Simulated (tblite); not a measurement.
**Geometry relaxation, with input and output: Ge$_{4}$PH$_{12}$ (charge +1)**

- system: Ge$_{4}$PH$_{12}$, charge +1
- method: GFN2-xTB geometry optimisation, gas phase (tblite 0.8.0)

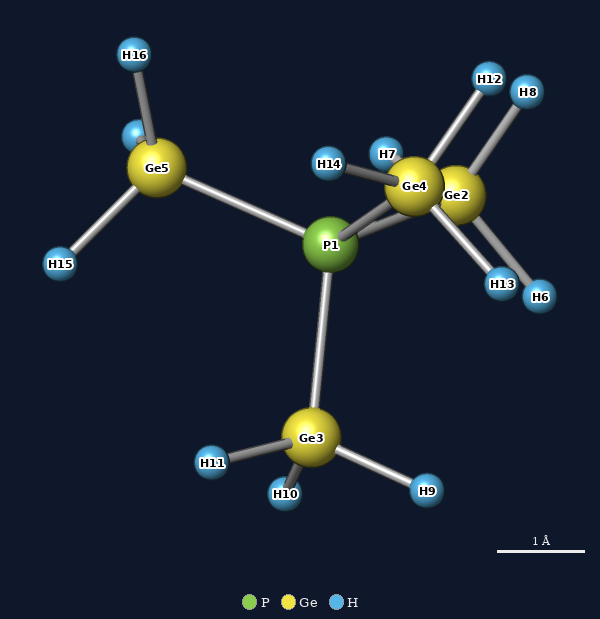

**Figure 1.** The input geometry (ball-and-stick view, seen at a tilt; atoms are numbered from 1 in the order of the input). Sticks mark near contacts. Bond lengths as drawn: Ge–H 1.52 to 1.60 Å and Ge–P 2.21 to 2.26 Å.

Summary

| quantity | value |
| --- | --- |
| outcome | converged |
| total energy | −433.6166 eV |
| hardware | 1 CPU thread, shared host |
| wall time | 1.8 s |
| peak memory | 0.18 GiB |

Input file
```
{"job": {"kind": "relax", "xc": "GFN2-xTB", "basis": "xTB"}, "charge": 1, "multiplicity": 1}
P     -0.040765     0.031733     0.043433
Ge     1.509373     1.533724    -0.613173
Ge    -1.217300    -0.694222    -1.709988
Ge     1.117068    -1.721538     0.837823
Ge    -1.444959     0.870752     1.524596
H      1.858036     1.341767    -2.100805
H      0.998800     2.954013    -0.281987
H      2.764878     1.254636     0.230622
H     -0.293215    -1.522242    -2.625489
H     -1.773399     0.467984    -2.590379
H     -2.374426    -1.542204    -1.155128
H      2.435421    -1.133185     1.407933
H      1.523917    -2.613545    -0.388386
H      0.344240    -2.567529     1.841278
H     -2.931645     0.407835     1.150608
H     -1.103986     0.538696     2.997508
H     -1.468318     2.411484     1.423291
```

The first line tells a small driver script what to run in tblite; the rest is the geometry in Å.

Run as:
```bash
OMP_NUM_THREADS=1 python <driver script> task.json out
```

What the program printed
```
step      E/eV     max force
  0    -433.01847    2.823
  1    -433.30059    1.752
  2    -433.53917    0.174
  3    -433.54317    0.144
  4    -433.55021    0.152
  5    -433.55489    0.220
  6    -433.56158    0.204
  7    -433.56516    0.180
  8    -433.56683    0.103
  9    -433.56763    0.067
 10    -433.56845    0.082
 11    -433.56935    0.089
 12    -433.57016    0.091
 13    -433.57086    0.069
 14    -433.57159    0.079
 15    -433.57244    0.078
 16    -433.57340    0.113
 17    -433.57427    0.099
 18    -433.57488    0.050
 19    -433.57530    0.046
 20    -433.57567    0.049
 21    -433.57611    0.071
 22    -433.57663    0.070
 23    -433.57724    0.082
 24    -433.57804    0.096
 25    -433.57916    0.096
 26    -433.58066    0.104
 27    -433.58215    0.114
 28    -433.58316    0.085
 29    -433.58384    0.078
 30    -433.58468    0.095
 31    -433.58596    0.114
 32    -433.58738    0.092
 33    -433.58818    0.053
 34    -433.58841    0.022
 35    -433.58848    0.021
 36    -433.58858    0.024
 37    -433.58877    0.037
 38    -433.58903    0.045
 39    -433.58928    0.038
 40    -433.58944    0.026
 41    -433.58953    0.019
 42    -433.58959    0.018
 43    -433.58964    0.016
 44    -433.58969    0.017
 45    -433.58975    0.022
 46    -433.58984    0.041
 47    -433.58999    0.059
 48    -433.59020    0.065
 49    -433.59042    0.048
 50    -433.59059    0.031
 51    -433.59074    0.032
 52    -433.59094    0.053
 53    -433.59135    0.093
 54    -433.59214    0.135
 55    -433.59344    0.154
 56    -433.59478    0.115
 57    -433.59570    0.040
 58    -433.59599    0.033
 59    -433.59609    0.029
 60    -433.59621    0.027
 61    -433.59644    0.023
 62    -433.59657    0.022
 63    -433.59672    0.021
 64    -433.59685    0.025
 65    -433.59702    0.029
 66    -433.59721    0.029
 67    -433.59740    0.029
 68    -433.59753    0.028
 69    -433.59767    0.038
 70    -433.59792    0.049
 71    -433.59834    0.074
 72    -433.59888    0.077
 73    -433.59934    0.053
 74    -433.59960    0.043
 75    -433.59973    0.059
 76    -433.59999    0.051
 77    -433.60046    0.046
 78    -433.60127    0.048
 79    -433.60283    0.069
 80    -433.60495    0.113
 81    -433.60686    0.136
 82    -433.60338    0.188
 83    -433.60880    0.064
 84    -433.60945    0.053
 85    -433.61057    0.083
 86    -433.61124    0.054
 87    -433.61182    0.050
 88    -433.61340    0.061
 89    -433.61393    0.051
 90    -433.61414    0.033
 91    -433.61437    0.041
 92    -433.61464    0.047
 93    -433.61501    0.050
 94    -433.61540    0.045
 95    -433.61570    0.036
 96    -433.61589    0.023
 97    -433.61597    0.034
 98    -433.61607    0.026
 99    -433.61614    0.017
100    -433.61624    0.023
101    -433.61629    0.021
102    -433.61635    0.015
103    -433.61638    0.012
104    -433.61640    0.013
105    -433.61642    0.012
106    -433.61643    0.009
107    -433.61645    0.009
108    -433.61646    0.010
109    -433.61648    0.013
110    -433.61651    0.015
111    -433.61654    0.018
112    -433.61656    0.015
113    -433.61658    0.012
114    -433.61660    0.013
115    -433.61661    0.011
116    -433.61662    0.008
```

Trajectory as extended XYZ (Å, eV, eV/Å), 6 of the 30 frames kept, from step=0 to step=116
```
17
Properties=species:S:1:pos:R:3:forces:R:3 step=0 energy=-433.01847
P    -0.0408    0.0317    0.0434    0.4920  -0.0740  -0.2920
Ge    1.5094    1.5337   -0.6132    1.1310   1.1060  -0.3060
Ge   -1.2173   -0.6942   -1.7100   -1.0630  -0.4580  -1.7090
Ge    1.1171   -1.7215    0.8378    1.3110  -1.3670   0.1030
Ge   -1.4450    0.8708    1.5246   -2.1340   1.0590   1.5160
H     1.8580    1.3418   -2.1008   -0.2630   0.0390   0.5070
H     0.9988    2.9540   -0.2820    0.0920  -0.5560  -0.1980
H     2.7649    1.2546    0.2306   -0.3960   0.0350  -0.2140
H    -0.2932   -1.5222   -2.6255   -0.2240   0.2180   0.4380
H    -1.7734    0.4680   -2.5904    0.2740  -0.4150   0.5860
H    -2.3744   -1.5422   -1.1551    0.3970   0.2620  -0.1480
H     2.4354   -1.1332    1.4079   -0.5870  -0.2010  -0.0960
H     1.5239   -2.6135   -0.3884   -0.3020   0.4900   0.5520
H     0.3442   -2.5675    1.8413    0.0940   0.3180  -0.1970
H    -2.9316    0.4078    1.1506    1.0350   0.1190   0.2190
H    -1.1040    0.5387    2.9975   -0.0220  -0.0770  -0.6480
H    -1.4683    2.4115    1.4233    0.1650  -0.4990  -0.1120
17
Properties=species:S:1:pos:R:3:forces:R:3 step=24 energy=-433.57804
P    -0.0210    0.0230    0.0296    0.0130  -0.0110   0.0210
Ge    1.5614    1.6149   -0.6352   -0.0390  -0.0420   0.0150
Ge   -1.2580   -0.7299   -1.8038    0.0100   0.0190  -0.0080
Ge    1.1788   -1.8016    0.8682   -0.0280   0.0180  -0.0210
Ge   -1.5185    0.9277    1.5885   -0.0070   0.0010   0.0130
H     1.8191    1.3808   -2.0860    0.0020  -0.0030  -0.0510
H     0.9825    2.9639   -0.3627   -0.0470   0.0260  -0.0070
H     2.7715    1.3514    0.1999    0.0330  -0.0090   0.0250
H    -0.3188   -1.5361   -2.6473   -0.0080   0.0220   0.0120
H    -1.7534    0.4941   -2.5072    0.0000  -0.0140  -0.0030
H    -2.3762   -1.5605   -1.2524    0.0360   0.0230   0.0030
H     2.4065   -1.2440    1.5192   -0.0270   0.0070   0.0120
H     1.5138   -2.6299   -0.3322    0.0030  -0.0150   0.0130
H     0.2918   -2.5222    1.8316   -0.0060   0.0030  -0.0020
H    -2.8717    0.3840    1.2250    0.0890   0.0130   0.0340
H    -1.0578    0.4873    2.9466   -0.0250   0.0190  -0.0660
H    -1.4463    2.4155    1.4099    0.0020  -0.0580   0.0120
17
Properties=species:S:1:pos:R:3:forces:R:3 step=48 energy=-433.59020
P     0.0192    0.0033    0.0114   -0.0330   0.0270  -0.0500
Ge    1.5338    1.6399   -0.6854    0.0030  -0.0120  -0.0110
Ge   -1.2320   -0.6902   -1.8328    0.0170   0.0160   0.0220
Ge    1.1216   -1.8406    0.9142    0.0120  -0.0210   0.0230
Ge   -1.4353    0.8926    1.6039   -0.0020   0.0160   0.0100
H     1.8092    1.3675   -2.1300   -0.0010   0.0030   0.0000
H     0.8423    2.9499   -0.4712    0.0040  -0.0040  -0.0120
H     2.7573    1.4969    0.1614   -0.0050  -0.0070   0.0190
H    -0.2853   -1.4511   -2.7052   -0.0050  -0.0080  -0.0100
H    -1.7415    0.5507   -2.4918   -0.0010   0.0090  -0.0030
H    -2.3368   -1.5448   -1.2985    0.0080  -0.0090   0.0000
H     2.2886   -1.2920    1.6731   -0.0020  -0.0070  -0.0010
H     1.5343   -2.7049   -0.2336    0.0090   0.0100  -0.0050
H     0.1295   -2.5159    1.8070    0.0020  -0.0020  -0.0010
H    -2.7805    0.3078    1.3089   -0.0020  -0.0020   0.0100
H    -0.9116    0.4714    2.9393    0.0010   0.0040   0.0100
H    -1.4090    2.3775    1.4210   -0.0060  -0.0140   0.0000
17
Properties=species:S:1:pos:R:3:forces:R:3 step=68 energy=-433.59753
P    -0.0400    0.0159   -0.0129    0.0030   0.0270   0.0070
Ge    1.5426    1.5821   -0.7062    0.0120   0.0170  -0.0060
Ge   -1.2612   -0.6546   -1.8841    0.0120   0.0110   0.0130
Ge    1.0758   -1.8116    0.9074    0.0010   0.0090  -0.0030
Ge   -1.4029    0.8920    1.6697   -0.0120  -0.0060   0.0080
H     1.9580    1.1704   -2.0831    0.0040  -0.0040   0.0060
H     0.8674    2.9171   -0.6981   -0.0100  -0.0120   0.0030
H     2.6701    1.5106    0.2736   -0.0010   0.0030   0.0050
H    -0.2661   -1.3302   -2.7735   -0.0040  -0.0090  -0.0090
H    -1.8172    0.5894   -2.4984   -0.0080  -0.0010   0.0090
H    -2.3189   -1.5886   -1.3931   -0.0130  -0.0050   0.0020
H     2.1316   -1.2283    1.7940   -0.0070  -0.0100   0.0050
H     1.6578   -2.5903   -0.2279   -0.0060  -0.0100   0.0020
H     0.0484   -2.5770    1.6795    0.0150  -0.0150  -0.0130
H    -2.7191    0.1900    1.5536    0.0080   0.0010  -0.0060
H    -0.7046    0.5664    2.9529   -0.0010   0.0140  -0.0030
H    -1.5180    2.3649    1.4384    0.0070  -0.0100  -0.0200
17
Properties=species:S:1:pos:R:3:forces:R:3 step=92 energy=-433.61464
P    -0.0145   -0.0048    0.0018   -0.0060  -0.0100  -0.0010
Ge    1.5901    1.5424   -0.6757    0.0080   0.0040   0.0020
Ge   -1.3317   -0.5962   -1.8298    0.0010   0.0190   0.0160
Ge    1.0595   -1.8943    0.8439   -0.0300   0.0280   0.0130
Ge   -1.3450    0.9429    1.6639    0.0040   0.0120  -0.0210
H     2.3078    0.9200   -1.8323   -0.0060   0.0180   0.0160
H     0.8369    2.7766   -1.0608    0.0130  -0.0100  -0.0070
H     2.4844    1.7669    0.5026   -0.0060  -0.0040  -0.0150
H    -0.4006   -1.1566   -2.8557    0.0120  -0.0150   0.0010
H    -1.9924    0.6608   -2.2962   -0.0090   0.0050   0.0060
H    -2.3102   -1.6080   -1.3261   -0.0040  -0.0030  -0.0050
H     1.8794   -1.4111    1.9973    0.0060  -0.0100   0.0050
H     1.8993   -2.4079   -0.2786    0.0210  -0.0400  -0.0120
H    -0.0098   -2.8534    1.2635    0.0200   0.0180  -0.0190
H    -2.5111    0.0233    1.8308   -0.0100  -0.0010   0.0180
H    -0.4925    1.0270    2.8895   -0.0060  -0.0030  -0.0030
H    -1.7457    2.2905    1.1535   -0.0080  -0.0050   0.0060
17
Properties=species:S:1:pos:R:3:forces:R:3 step=116 energy=-433.61662
P    -0.0076   -0.0081    0.0004    0.0050  -0.0030  -0.0060
Ge    1.6001    1.5372   -0.6776   -0.0040  -0.0050   0.0010
Ge   -1.3482   -0.5739   -1.8204    0.0000   0.0010   0.0030
Ge    1.0483   -1.9152    0.8281   -0.0030   0.0060  -0.0030
Ge   -1.3237    0.9504    1.6674   -0.0060   0.0010   0.0030
H     2.4058    0.8624   -1.7411    0.0040   0.0010  -0.0010
H     0.8500    2.7223   -1.1962    0.0000  -0.0010   0.0010
H     2.4106    1.8599    0.5363    0.0030   0.0020   0.0000
H    -0.4262   -1.0968   -2.8747   -0.0010  -0.0020   0.0000
H    -2.0372    0.6861   -2.2365   -0.0010   0.0000  -0.0030
H    -2.3051   -1.6132   -1.3299    0.0020   0.0020   0.0000
H     1.7788   -1.4805    2.0580    0.0050  -0.0020   0.0030
H     1.9718   -2.3861   -0.2494   -0.0020   0.0020   0.0000
H    -0.0346   -2.9021    1.1251   -0.0030   0.0010   0.0010
H    -2.4225   -0.0220    1.9539    0.0020  -0.0010   0.0000
H    -0.4237    1.1588    2.8431    0.0020   0.0010   0.0010
H    -1.8329    2.2391    1.1050   -0.0020  -0.0020   0.0000
```

Hardware: one thread of Arm Neoverse V2. The machine was shared with other jobs.
